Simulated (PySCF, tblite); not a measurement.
# PH3O3: metal-cation adducts

Aim: compute the metal-cation adducts of PH3O3 (`O=[PH](O)O`).

Programs: tblite 0.8.0 and PySCF 2.14.0, with routines of our own; each step states its level. All values are computed. Atoms count from 0.

## 1. The system as given

7 atoms, charge 0, multiplicity 1; geometry from: start built from the parent or by distance geometry.

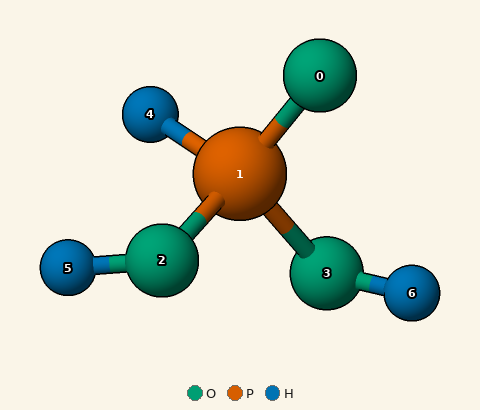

The starting geometry (oxygen teal, phosphorus orange, hydrogen blue).

## 2. Geometry optimisation with GFN2-xTB

What the job is given:

```
{"job": {"kind": "relax", "xc": "GFN2-xTB", "basis": "xTB"}, "charge": 0, "multiplicity": 1}
O      0.364600    -0.725900    -1.432800
P     -0.097700    -0.290200    -0.076900
O     -0.711100     1.233600    -0.117700
O      1.146100    -0.310100     1.064500
H     -1.105700    -1.178300     0.412700
H     -1.623100     1.342200     0.286300
H      2.033500    -0.061500     0.709400
```

On the command line:

```sh
$ OMP_NUM_THREADS=1 python redox_run.py task.json out
```

This one command runs all jobs of the session in turn.

Standard output:

```text
step      E/eV     max force
  0    -444.45566    2.602
  1    -444.62410    2.242
  2    -444.73006    1.209
  3    -444.80118    1.051
  4    -444.82466    0.666
  5    -444.87139    0.403
  6    -444.87886    0.343
  7    -444.88673    0.251
  8    -444.89197    0.304
  9    -444.89919    0.266
 10    -444.90425    0.261
 11    -444.90868    0.188
 12    -444.91344    0.248
 13    -444.92311    0.432
 14    -444.93464    0.512
 15    -444.94590    0.421
 16    -444.95451    0.382
 17    -444.96307    0.584
 18    -444.97100    0.484
 19    -444.98533    0.561
 20    -444.98960    0.302
 21    -444.99683    0.258
 22    -445.01569    0.357
 23    -445.02528    0.136
 24    -445.02630    0.272
 25    -445.02854    0.129
 26    -445.02998    0.144
 27    -445.03237    0.108
 28    -445.03332    0.113
 29    -445.03416    0.075
 30    -445.03457    0.058
 31    -445.03468    0.034
 32    -445.03474    0.029
 33    -445.03481    0.020
 34    -445.03485    0.015
 35    -445.03487    0.011
 36    -445.03489    0.013
 37    -445.03491    0.013
 38    -445.03493    0.010
 39    -445.03495    0.012
 40    -445.03495    0.008
```

Along the way: (not every step is listed)

| step | energy from step 0 (eV) | largest force (eV/Å) |
| --- | --- | --- |
| 0 | 0.0000 | 2.6023 |
| 1 | -0.1684 | 2.2417 |
| 2 | -0.2744 | 1.2093 |
| 3 | -0.3455 | 1.0511 |
| 4 | -0.3690 | 0.6663 |
| 5 | -0.4157 | 0.4033 |
| 6 | -0.4232 | 0.3432 |
| 7 | -0.4311 | 0.2511 |
| 8 | -0.4363 | 0.3036 |
| 10 | -0.4486 | 0.2614 |
| 12 | -0.4578 | 0.2481 |
| 14 | -0.4790 | 0.5119 |
| 16 | -0.4989 | 0.3824 |
| 18 | -0.5153 | 0.4838 |
| 20 | -0.5339 | 0.3020 |
| 22 | -0.5600 | 0.3569 |
| 24 | -0.5706 | 0.2724 |
| 26 | -0.5743 | 0.1441 |
| 28 | -0.5777 | 0.1125 |
| 30 | -0.5789 | 0.0582 |
| 32 | -0.5791 | 0.0292 |
| 34 | -0.5792 | 0.0153 |
| 35 | -0.5792 | 0.0110 |
| 36 | -0.5792 | 0.0128 |
| 37 | -0.5793 | 0.0132 |
| 38 | -0.5793 | 0.0103 |
| 39 | -0.5793 | 0.0119 |
| 40 | -0.5793 | 0.0081 |

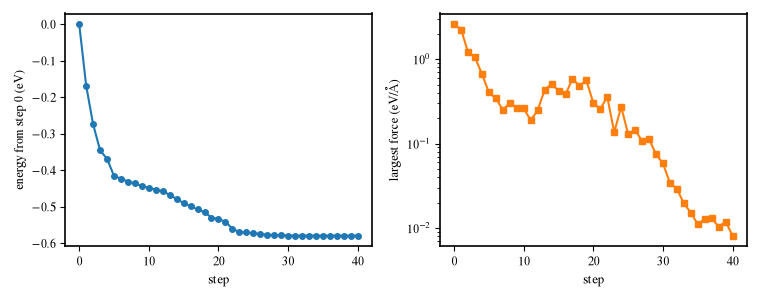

Energy and largest force along the relaxation.

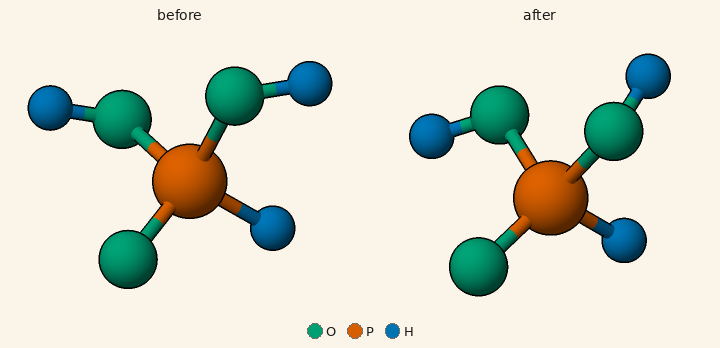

Before and after, at one scale.

Close pairs (by a distance rule), those that changed most:

| bond | before (Å) | after (Å) | change (Å) |
| --- | --- | --- | --- |
| P1–O3 | 1.688 | 1.608 | -0.080 |
| P1–O2 | 1.643 | 1.587 | -0.057 |
| P1–H4 | 1.430 | 1.381 | -0.049 |
| O2–H5 | 1.003 | 0.957 | -0.046 |
| O0–P1 | 1.497 | 1.452 | -0.045 |
| O3–H6 | 0.988 | 0.956 | -0.031 |

The next job starts from the end point, and lists it.

## 3. Infrared spectrum with GFN2-xTB

What the job is given:

```
{"job": {"kind": "ir", "xc": "GFN2-xTB", "basis": "xTB"}, "charge": 0, "multiplicity": 1}
O      0.534362    -0.679926    -1.425955
P     -0.102915    -0.283228    -0.182692
O     -0.981530     1.033921    -0.284692
O      0.931515     0.048092     1.003345
H     -0.952212    -1.199378     0.406758
H     -1.210188     1.387726     0.574982
H      1.787636    -0.297398     0.753689
```

Standard output:

```text
mode    cm-1     km/mol
  1     227.3     89.04
  2     329.7    139.60
  3     366.2     12.19
  4     382.6     58.20
  5     469.7    136.12
  6     782.1     86.92
  7     803.6      5.51
  8     850.8    191.57
  9     889.3    394.91
 10     938.2    128.43
 11     975.9     76.86
 12    1312.9    349.06
 13    2396.6    195.02
 14    3593.2     51.73
 15    3619.0     71.11
ZPE 107.288  H(298)-E 122.984  G(298)-E 34.778 kJ/mol  S 295.84 J/(mol K)
```

The strongest bands and the atoms that carry them (share of the mass-weighted mode):

| cm⁻¹ | km/mol | atoms |
| --- | --- | --- |
| 227 | 89.0 | H6 62 %, O3 15 %, H5 10 % |
| 330 | 139.6 | H5 43 %, H6 31 %, O3 11 % |
| 470 | 136.1 | P1 40 %, O0 21 %, O2 18 %, O3 17 % |
| 851 | 191.6 | H6 40 %, O3 32 %, H4 21 % |
| 889 | 394.9 | O2 43 %, P1 25 %, H5 19 % |
| 938 | 128.4 | H4 84 % |
| 1313 | 349.1 | O0 60 %, P1 38 % |
| 2397 | 195.0 | H4 97 % |

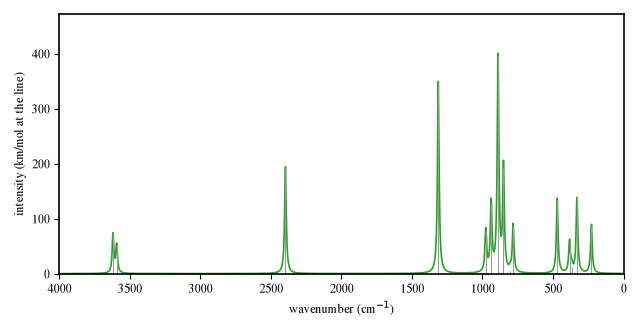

The infrared spectrum from these modes, unscaled. Lines are broadened to a width of 14 cm⁻¹ (Lorentzian).

## 4. Relaxing the molecule at PBE0-D3(BJ)/def2-SVP

Settings changed since step 3:

```diff
@@ -1,2 +1,2 @@
-{"job": {"kind": "ir", "xc": "GFN2-xTB", "basis": "xTB"}, "charge": 0, "multiplicity": 1}
+{"job": {"xc": "PBE0", "basis": "def2-SVP", "d3": "d3bj", "grid": 1, "kind": "geom"}, "charge": 0, "multiplicity": 1}
 O      0.534362    -0.679926    -1.425955
```

Standard output:

```text
step   0  E = -568.23537180  max force = 0.025964
step   1  E = -568.23753649  max force = 0.003075
step   2  E = -568.23774551  max force = 0.001530
step   3  E = -568.23806691  max force = 0.003904
step   4  E = -568.23812799  max force = 0.002793
step   5  E = -568.23817536  max force = 0.000425
step   6  E = -568.23817974  max force = 0.000342
optimisation converged
```

Wall time 9.5 s (1 thread of Arm Neoverse V2, shared host).

The steps of the relaxation:

| step | energy from step 0 (eV) | largest force component (eV/Å) |
| --- | --- | --- |
| 0 | 0.0000 | 1.3351 |
| 1 | -0.0589 | 0.1581 |
| 2 | -0.0646 | 0.0787 |
| 3 | -0.0733 | 0.2008 |
| 4 | -0.0750 | 0.1436 |
| 5 | -0.0763 | 0.0219 |
| 6 | -0.0764 | 0.0176 |

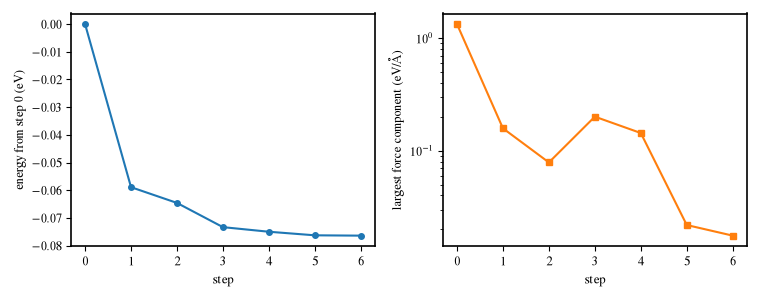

Energy and force, step by step.

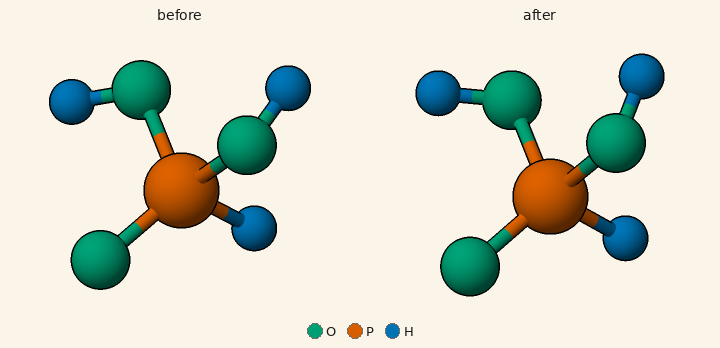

The geometry before (left) and after (right).

Distances of close pairs at the start and the end, largest changes first:

| bond | before (Å) | after (Å) | change (Å) |
| --- | --- | --- | --- |
| P1–H4 | 1.381 | 1.411 | +0.030 |
| P1–O2 | 1.587 | 1.612 | +0.026 |
| O0–P1 | 1.452 | 1.472 | +0.020 |
| P1–O3 | 1.608 | 1.623 | +0.015 |
| O3–H6 | 0.956 | 0.967 | +0.011 |
| O2–H5 | 0.957 | 0.966 | +0.008 |

The final coordinates are the input of the step that follows.

| at the end point | value |
| --- | --- |
| point group (found at 0.08 Å tolerance) | C1 |
| rotational constants (GHz, main isotopes) | 7.971, 7.552, 4.409 |
| dipole moment (D) | 3.50 |

## 5. Harmonic vibrations (PH₃O₃): PBE0-D3(BJ)/def2-SVP

What the job is given:

```
{"job": {"xc": "PBE0", "basis": "def2-SVP", "d3": "d3bj", "grid": 2, "kind": "hessian"}, "charge": 0, "multiplicity": 1}
O      0.473231    -0.686328    -1.493483
P     -0.140137    -0.336990    -0.201415
O     -0.982469     1.037695    -0.213886
O      0.884889    -0.129596     1.039758
H     -1.035735    -1.274217     0.356050
H     -0.988919     1.478703     0.645070
H      1.794496    -0.072152     0.715517
```

Standard output:

```text
coarse grid: 6744 points
cycle   1  E = -567.9080699041  dE =  8.511e-01  |g| = 1.134e+00  |ddm| = 2.807e+00
cycle   2  E = -567.3778976592  dE =  5.302e-01  |g| = 1.960e+00  |ddm| = 2.596e+00
cycle   3  E = -568.1334400782  dE = -7.555e-01  |g| = 3.374e-01  |ddm| = 1.944e+00
cycle   4  E = -568.1547692286  dE = -2.133e-02  |g| = 7.826e-02  |ddm| = 3.008e-01
cycle   5  E = -568.1558743166  dE = -1.105e-03  |g| = 1.042e-02  |ddm| = 5.829e-02
cycle   6  E = -568.1558996562  dE = -2.534e-05  |g| = 2.390e-03  |ddm| = 1.266e-02
cycle   7  E = -568.1559008109  dE = -1.155e-06  |g| = 6.907e-04  |ddm| = 2.628e-03
final grid: 61672 points
cycle   8  E = -568.2381967998  dE = -1.351e-05  |g| = 6.404e-03  |ddm| = 1.699e-02
cycle   9  E = -568.2381865366  dE =  1.026e-05  |g| = 9.763e-03  |ddm| = 1.209e-02
cycle  10  E = -568.2382041122  dE = -1.758e-05  |g| = 1.263e-03  |ddm| = 7.870e-03
cycle  11  E = -568.2382044197  dE = -3.075e-07  |g| = 2.242e-04  |ddm| = 1.117e-03
cycle  12  E = -568.2382044290  dE = -9.243e-09  |g| = 5.361e-05  |ddm| = 2.250e-04
cycle  13  E = -568.2382044296  dE = -6.023e-10  |g| = 1.427e-05  |ddm| = 5.576e-05
cycle  14  E = -568.2382044296  dE = -2.910e-11  |g| = 6.227e-06  |ddm| = 1.347e-05
converged SCF energy = -568.2382044296

mode    cm-1
  1     -72.1
  2     263.0
  3     348.8
  4     391.4
  5     480.2
  6     862.8
  7     908.7
  8     925.7
  9     979.3
 10    1017.1
 11    1062.1
 12    1352.4
 13    2505.5
 14    3859.8
 15    3879.2
ZPE 113.096  H(298)-E 129.452  G(298)-E 39.173 kJ/mol  S 302.80 J/(mol K)
```

Wall time 36 s (1 thread of Arm Neoverse V2, shared host); peak memory 1.1 GiB.

Zero-point energy 113.10 kJ/mol (xTB gave 107.29). The log holds an imaginary mode, so this geometry is no minimum and the value is not that of one.

## 6. Geometry optimisation at PBE0-D3(BJ)/def2-SVP

What the job is given:

```
{"job": {"xc": "PBE0", "basis": "def2-SVP", "d3": "d3bj", "grid": 1, "kind": "geom"}, "charge": 0, "multiplicity": 1}
O      0.464456    -0.683413    -1.493936
P     -0.138056    -0.335717    -0.196718
O     -0.974839     1.042730    -0.227696
O      0.890307    -0.142554     1.042400
H     -1.029218    -1.265547     0.381299
H     -1.122898     1.414533     0.665853
H      1.790170     0.023717     0.709566
```

Standard output:

```text
step   0  E = -568.23795943  max force = 0.011876
step   1  E = -568.21422148  max force = 0.211074
step   2  E = -568.22882949  max force = 0.118303
step   3  E = -568.23680783  max force = 0.038806
step   4  E = -568.23799636  max force = 0.012802
step   5  E = -568.23816000  max force = 0.000923
step   6  E = -568.23816409  max force = 0.000261
optimisation converged
```

It took 9.6 s on 1 thread of Arm Neoverse V2, shared host.

The steps of the relaxation: (the energy doesn't fall at every step)

| step | energy from step 0 (eV) | largest force component (eV/Å) |
| --- | --- | --- |
| 0 | 0.0000 | 0.6107 |
| 1 | 0.6459 | 10.8539 |
| 2 | 0.2484 | 6.0834 |
| 3 | 0.0313 | 1.9955 |
| 4 | -0.0010 | 0.6583 |
| 5 | -0.0055 | 0.0475 |
| 6 | -0.0056 | 0.0134 |

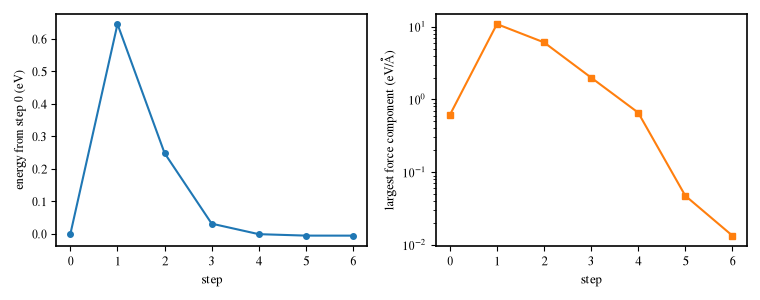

Energy and largest force along the relaxation.

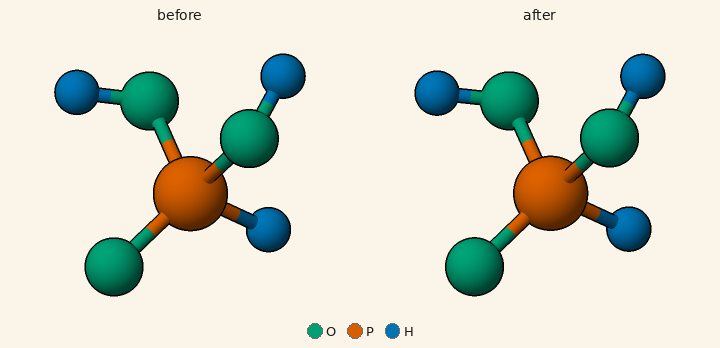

Before and after, at one scale.

Distances of close pairs at the start and the end, largest changes first:

| bond | before (Å) | after (Å) | change (Å) |
| --- | --- | --- | --- |
| O2–H5 | 0.979 | 0.966 | -0.013 |
| O3–H6 | 0.974 | 0.968 | -0.006 |
| P1–O2 | 1.613 | 1.612 | -0.000 |
| P1–O3 | 1.622 | 1.621 | -0.000 |
| P1–H4 | 1.412 | 1.411 | -0.000 |
| O0–P1 | 1.472 | 1.472 | +0.000 |

The final coordinates are the input of the step that follows.

| at the end point | value |
| --- | --- |
| point group (found at 0.08 Å tolerance) | C1 |
| rotational constants (GHz, main isotopes) | 7.887, 7.615, 4.406 |
| dipole moment (D) | 3.58 |

## 7. Harmonic vibrations (PH₃O₃): PBE0-D3(BJ)/def2-SVP

What the job is given:

```
{"job": {"xc": "PBE0", "basis": "def2-SVP", "d3": "d3bj", "grid": 2, "kind": "hessian"}, "charge": 0, "multiplicity": 1}
O      0.459621    -0.681221    -1.494225
P     -0.138557    -0.332172    -0.195243
O     -0.973627     1.046820    -0.222519
O      0.893633    -0.142568     1.040633
H     -1.031122    -1.259497     0.383697
H     -1.121530     1.417469     0.656760
H      1.791489     0.004940     0.711658
```

Standard output:

```text
coarse grid: 6744 points
cycle   1  E = -567.9073110545  dE =  8.525e-01  |g| = 1.135e+00  |ddm| = 2.809e+00
cycle   2  E = -567.3758997180  dE =  5.314e-01  |g| = 1.963e+00  |ddm| = 2.606e+00
cycle   3  E = -568.1334660498  dE = -7.576e-01  |g| = 3.371e-01  |ddm| = 1.952e+00
cycle   4  E = -568.1547330098  dE = -2.127e-02  |g| = 7.843e-02  |ddm| = 3.004e-01
cycle   5  E = -568.1558433309  dE = -1.110e-03  |g| = 1.040e-02  |ddm| = 5.815e-02
cycle   6  E = -568.1558685014  dE = -2.517e-05  |g| = 2.437e-03  |ddm| = 1.265e-02
cycle   7  E = -568.1558696735  dE = -1.172e-06  |g| = 7.782e-04  |ddm| = 2.675e-03
final grid: 61672 points
cycle   8  E = -568.2381892541  dE = -1.349e-05  |g| = 6.369e-03  |ddm| = 1.696e-02
cycle   9  E = -568.2381788863  dE =  1.037e-05  |g| = 9.763e-03  |ddm| = 1.208e-02
cycle  10  E = -568.2381964867  dE = -1.760e-05  |g| = 1.247e-03  |ddm| = 7.883e-03
cycle  11  E = -568.2381967859  dE = -2.992e-07  |g| = 2.241e-04  |ddm| = 1.102e-03
cycle  12  E = -568.2381967951  dE = -9.158e-09  |g| = 5.472e-05  |ddm| = 2.237e-04
cycle  13  E = -568.2381967957  dE = -6.178e-10  |g| = 1.558e-05  |ddm| = 5.717e-05
cycle  14  E = -568.2381967958  dE = -4.013e-11  |g| = 6.134e-06  |ddm| = 1.422e-05
converged SCF energy = -568.2381967958

mode    cm-1
  1     137.6
  2     249.5
  3     367.5
  4     397.2
  5     477.3
  6     866.5
  7     913.7
  8     922.5
  9     976.1
 10    1023.0
 11    1064.3
 12    1353.1
 13    2504.7
 14    3857.2
 15    3876.9
ZPE 113.568  H(298)-E 129.581  G(298)-E 40.060 kJ/mol  S 300.26 J/(mol K)
```

Wall time 36 s (1 thread of Arm Neoverse V2, shared host); peak memory 1.1 GiB.

Zero-point energy 113.57 kJ/mol (xTB gave 107.29).

## 8. Single point (PH3O3): wB97X-D3(BJ)/def2-TZVP

Geometry: PBE0-D3(BJ)/def2-SVP.

Settings changed since step 7:

```diff
@@ -1,2 +1,2 @@
-{"job": {"xc": "PBE0", "basis": "def2-SVP", "d3": "d3bj", "grid": 2, "kind": "hessian"}, "charge": 0, "multiplicity": 1}
+{"job": {"kind": "sp", "xc": "wB97X", "basis": "def2-TZVP", "d3": "d3bj", "grid": 2}, "charge": 0, "multiplicity": 1}
 O      0.459621    -0.681221    -1.494225
```

Standard output:

```text
coarse grid: 6744 points
cycle   1  E = -568.8499946061  dE =  7.857e-01  |g| = 1.111e+00  |ddm| = 2.178e+00
cycle   2  E = -568.7733232941  dE =  7.667e-02  |g| = 1.348e+00  |ddm| = 1.247e+00
cycle   3  E = -569.0759693165  dE = -3.026e-01  |g| = 1.362e-01  |ddm| = 7.079e-01
cycle   4  E = -569.0786306907  dE = -2.661e-03  |g| = 5.765e-02  |ddm| = 8.292e-02
cycle   5  E = -569.0791991957  dE = -5.685e-04  |g| = 6.182e-03  |ddm| = 3.298e-02
cycle   6  E = -569.0792109750  dE = -1.178e-05  |g| = 1.024e-03  |ddm| = 7.312e-03
cycle   7  E = -569.0792114829  dE = -5.079e-07  |g| = 2.895e-04  |ddm| = 1.924e-03
final grid: 61672 points
cycle   8  E = -569.0875807339  dE = -2.642e-05  |g| = 4.500e-03  |ddm| = 1.300e-02
cycle   9  E = -569.0875804029  dE =  3.309e-07  |g| = 4.606e-03  |ddm| = 3.987e-03
cycle  10  E = -569.0875836225  dE = -3.220e-06  |g| = 5.270e-04  |ddm| = 2.147e-03
cycle  11  E = -569.0875836650  dE = -4.247e-08  |g| = 2.412e-04  |ddm| = 4.179e-04
cycle  12  E = -569.0875836750  dE = -1.001e-08  |g| = 5.672e-05  |ddm| = 1.287e-04
cycle  13  E = -569.0875836757  dE = -7.298e-10  |g| = 1.210e-05  |ddm| = 4.244e-05
converged SCF energy = -569.0875836757
```

Wall time 3.5 s (1 thread of Arm Neoverse V2, shared host); peak memory 0.59 GiB.

(Continued in part 2 of 4.)
